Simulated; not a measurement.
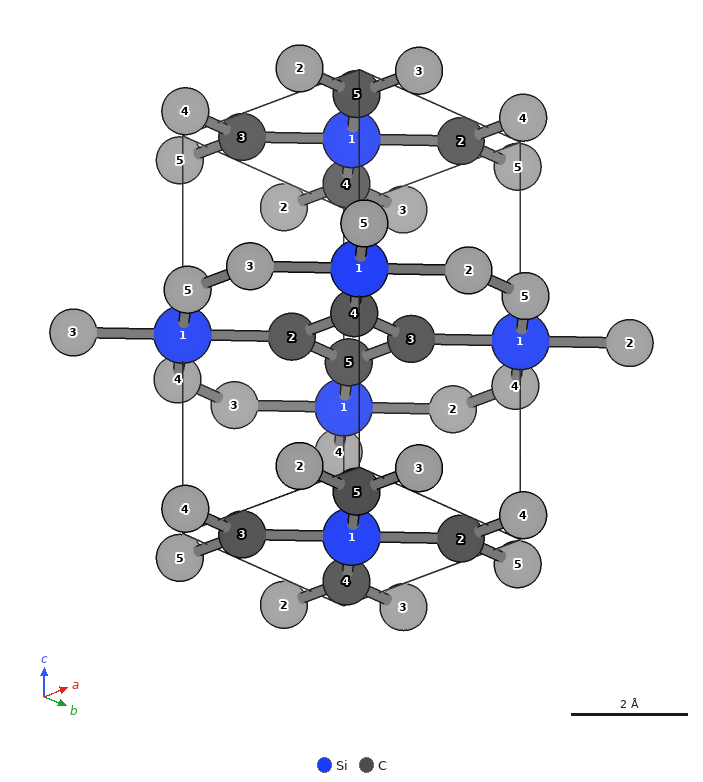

*The structure (ball-and-stick view of the cell 2 times as large as that of the calculation, set on its symmetry axes, seen at an oblique angle; neighbours outside the cell are drawn fainter; atoms are numbered from 1 in the order of the input). An atom can appear more than once, as a periodic image.*

Near neighbours in the periodic cell (some may lie outside the picture): Si has 4 C at 1.89 Å; C has 2 C at 1.46 Å and 1 Si at 1.89 Å.

# Run report: SiC$_{4}$, single-point calculation

The run: single-point calculation of SiC$_{4}$ (5 atoms in the cell). Method and program: DFT, PBE, plane waves, PAW, no spin polarisation.

The structure was made by a generator, so it may or may not be a known phase. Figures and captions count atoms from 1; the log counts them from 0 in places.

## Input
```yaml
crystal:
  lattice:
    - [-2.0674045426, 2.0674045426, 3.7697219586]
    - [2.0674045426, -2.0674045426, 3.7697219586]
    - [2.0674045426, 2.0674045426, -3.7697219586]
  atoms:
    - { symbol: Si, position: [0.5, 0.5, 0.0] }
    - { symbol: C, position: [0.8232279179, 0.8232279179, 0.6464558358] }
    - { symbol: C, position: [0.1767720821, 0.1767720821, 0.3535441642] }
    - { symbol: C, position: [0.8232279179, 0.1767720821, 0.0] }
    - { symbol: C, position: [0.1767720821, 0.8232279179, 0.0] }
  symmetry: { detect: false }
basis:
  ecutwfc: 420
kpoints:
  mp_grid: { grid: [12, 12, 12] }
hamiltonian:
  xc: pbe
scf:
  occupations: { method: tetrahedron }
  lower_state_search: light
output:
  forces: true
  eigenvalues: true
  stress: true
```

Run on 1 thread of Arm Neoverse N1, 54 GiB of memory available, shared host.

Command:
```bash
dft run input.yaml --threads 1 --pin off --max-ram 2560MiB --backend cpu --events-out ev --progress --plain --runs-dir out
```

## The program's output
```
Warning: output.forces, output.stress, relax.cell or npt_langevin: where a Kohn–Sham band that disperses or a degenerate level is filled in part under the method tetrahedron, the forces or the stress that this run publishes need not agree with its energy (scf.occupations.method in the input reference, under Limitations); prefer a smearing scheme for the forces or the stress
Engine: dft, aarch64-unknown-linux-gnu
Pseudopotentials: kind: paw
Pseudopotential: Si, paw, valence charge 4, recommended cutoff 420 eV (normal), Si.paw
Pseudopotential: C, paw, valence charge 4, recommended cutoff 420 eV (normal), C.paw
Functional definition: PBE
  parameter kappa = 0.804
  parameter beta = 0.06672455060314922
  exchange = pbe_x(kappa = kappa, mu = beta*pi^2/3)
  correlation = pbe_c(beta = beta)
Crystal: 5 atoms, lattice volume = 64.450 Å³
Basis set: ecut = 420 eV, 1249 PW (Γ), exchange–correlation on 64×64×64 points (8 copies of the dense FFT grid, shifted against one another)
Bands: 15, of which v1, the nominal top of the filled ones, is band 10 counted from 1 (9 counted from 0)
Symmetry: 1 space group operations
k-points: 868 of 1728 (time reversal used)
Non-local potential: Si, projectors of the file, l = 0: 2, l = 1: 2, l = 2: 2
Non-local potential: C, projectors of the file, l = 0: 2, l = 1: 2, l = 2: 1
PAW form: soft (Blöchl's): semilocal exchange-correlation on the pseudo side does not see the compensation charge
PAW one-centre angular grid: Si, 110 points (default); XC on 64 Gauss nodes
PAW one-centre angular grid: C, 110 points (default); XC on 64 Gauss nodes
Initial density: superposition of atomic densities (neutral atoms: chi_scale 0, normalization atom), corrected by the library's trained network
Initial wavefunctions: pseudopotential atomic-orbital guess
Functional: x = pbe(κ = 0.804, μ = 0.2195149727645171), c = pbe(β = 0.06672455060314922)
SCF iter   1: F=—  HF=-1633.843661 eV  |F-HF|=—  |Δ(HF+E_count)|=         —  Δρ=1.82e-2  dr2=1.65e-1  ethr=1.77e-3  ⟨swp⟩=7.3  Hψ=89596  notcnv=0
preconditioner: auto → Kerker (q_TF=auto, 2.245 Å⁻¹)  [metal: no gap  n_scr=14 (ndim 8)  ℏωp=20.7 eV  f_vac=0.018]
SCF iter   2: F=—  HF=-1633.815680 eV  |F-HF|=—  |Δ(HF+E_count)|=   2.80e-2  Δρ=9.40e-3  dr2=5.45e-2  ethr=8.27e-4  ⟨swp⟩=1.0  Hψ=19964  notcnv=0  defer=1
SCF iter   3: F=—  HF=-1633.803188 eV  |F-HF|=—  |Δ(HF+E_count)|=   1.25e-2  Δρ=1.50e-3  dr2=1.52e-3  ethr=2.73e-4  ⟨swp⟩=2.4  Hψ=23048  notcnv=0  defer=542
SCF iter   4: F=—  HF=-1633.803805 eV  |F-HF|=—  |Δ(HF+E_count)|=   6.17e-4  Δρ=3.40e-4  dr2=1.32e-4  ethr=7.59e-6  ⟨swp⟩=2.3  Hψ=23345  notcnv=0  defer=542
SCF iter   5: F=—  HF=-1633.803912 eV  |F-HF|=—  |Δ(HF+E_count)|=   1.07e-4  Δρ=1.45e-4  dr2=2.01e-5  ethr=6.62e-7  ⟨swp⟩=2.4  Hψ=24588  notcnv=0  defer=542
SCF iter   6: F=—  HF=-1633.803949 eV  |F-HF|=—  |Δ(HF+E_count)|=   3.76e-5  Δρ=1.27e-4  dr2=1.24e-5  ethr=1.01e-7  ⟨swp⟩=2.6  Hψ=25632  notcnv=0  defer=542
SCF iter   7: F=—  HF=-1633.803951 eV  |F-HF|=—  |Δ(HF+E_count)|=   2.35e-6  Δρ=2.22e-5  dr2=3.60e-7  ethr=6.18e-8  ⟨swp⟩=2.5  Hψ=23629  notcnv=0  defer=542
SCF iter   8: F=-1633.803953 eV  HF=-1633.803953 eV  |F-HF|=2.91e-8  |Δ(HF+E_count)|=   1.18e-6  Δρ=5.26e-6  dr2=1.43e-8  ethr=5.00e-10  ⟨swp⟩=6.8  Hψ=58084  notcnv=0
SCF 1 converged in 8 iterations: F = -1633.803953 eV  dr2 = 1.43e-8
  greatest PAW one-centre occupation: 0.682 electrons in one spin orbital (limit 2), on the C atom at site 2 (counted from 0), in its partial waves of l = 0
SCF converged after 8 iterations
Stability not checked: this state was not tested for a lower state beside it, because cold or Methfessel-Paxton smearing, or corrected tetrahedra, fill the levels in a way that the test cannot read (fill_not_monotonic; see scf.lower_state_search)
Free energy (F): -1633.803953 eV
Harris-Foulkes:  -1633.803953 eV  (|F-HF|=2.91e-8)
Internal energy: -1633.803958 eV  (E = F + TS)
E sigma→0 (E₀):  -1633.803953 eV
Entropy (-TS):   0.000005 eV (0.001 meV/atom)
Fermi energy:    4.512051 eV
--- Per-component energies (eV) ---
  E_band       = -47.759171
  E_kinetic    = 395.274543
  E_local      = -772.518885  (includes V_loc(G=0)·N_el)
  E_nonlocal   = 134.775302
  E_hartree    = 251.885650
  E_xc         = -245.023926
  E_vxc        = -281.584513  (∫ρ·V_xc dr)
  E_paw        = -908.436347  (= ΣΔE_a)
  E_vpaw       = -27.476799  (= ΣTr[D̂ρ^β])
  E_aug_tail   = 0.000029  (compensation charges beyond the density's cutoff)
  E_ewald      = -489.760324
  E_smearing   = 0.000005  (= −TS)
  E_closure    = 0.000000  (closes the sum)
  Σ components = -1633.803953   (vs F -1633.803953, Δ=0.00e0)
--- Forces (eV/Å), atoms counted from 1 ---
  atom   1  Si    -0.00000936    -0.00000852     0.00000002
  atom   2  C      0.00072850     0.00072777     0.00000006
  atom   3  C     -0.00073485    -0.00073570     0.00000002
  atom   4  C     -0.00074248     0.00075776    -0.00000003
  atom   5  C      0.00075726    -0.00074210     0.00000008
  max |Σ_I F_I| component: 9.31e-7 eV/Å
--- Stress (GPa, compression-positive) ---
        0.215504      -0.000035      -0.000000
       -0.000035       0.215504       0.000000
       -0.000000       0.000000       0.130243
  P = ⅓ Tr σ = 0.1871 GPa (1.871 kbar)
--- Band table (eV; the first three rows and the last of 868) ---
  k-point 0: bands = ["-13.3100", "-5.5967", "-5.3262", "-5.3262", "-2.0251", "-0.4609", "1.0178", "1.0178", "1.6257", "4.7201", "4.7201", "6.7697", "7.6845", "9.7387", "11.1365"]
  k-point 1: bands = ["-13.2699", "-6.2981", "-5.5007", "-4.4563", "-1.7922", "-0.4062", "0.0321", "1.1282", "2.3317", "4.3381", "4.6221", "7.3040", "7.8721", "10.0230", "10.8715"]
  k-point 2: bands = ["-13.1593", "-6.9098", "-5.8908", "-3.3831", "-1.2690", "-1.2437", "-0.2609", "1.4444", "2.9367", "3.7587", "4.3723", "8.1357", "8.3138", "10.3991", "10.7962"]
  k-point 867: bands = ["-13.2184", "-5.5056", "-5.4336", "-5.4336", "-2.1220", "-1.7695", "1.0176", "1.0176", "1.7287", "5.5757", "5.5757", "7.3986", "8.1467", "10.5887", "14.9598"]
```

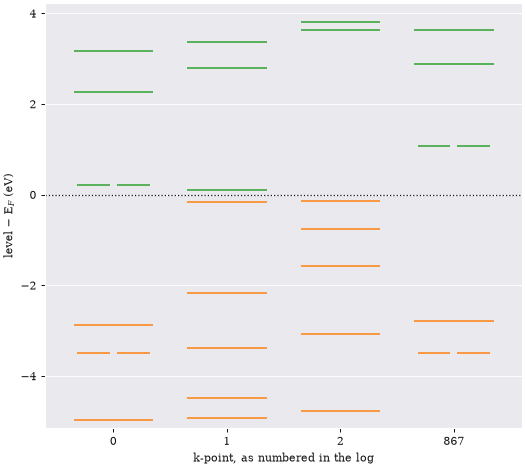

*Kohn–Sham levels near the Fermi level (dotted) at the few k-points that the log prints; levels within 0.02 eV of each other stand side by side.*

The system is metallic on the full mesh.

## Key numbers

| quantity | value |
| --- | --- |
| outcome | converged |
| space group (tolerance 0.01 Å) | I4/mmm (139) |
| electrons treated | 20 |
| free energy | −1633.8040 eV |
| Fermi energy | 4.512 eV |
| gap on the k-point mesh | none (metallic) |
| pressure | 0.19 GPa |
| largest force (length of the vector) | 0.001 eV/Å |
| wall time | 2.9 min |
| peak memory | 1.1 GiB |

## Notes

Settings chosen away from the usual ones: crystal.symmetry set to {"detect": false}; scf.occupations.width removed; scf.occupations.method set to tetrahedron (from gaussian); scf.lower_state_search set to light. Warnings of the run: forces and stress from tetrahedron occupations may miss the slope of the energy.
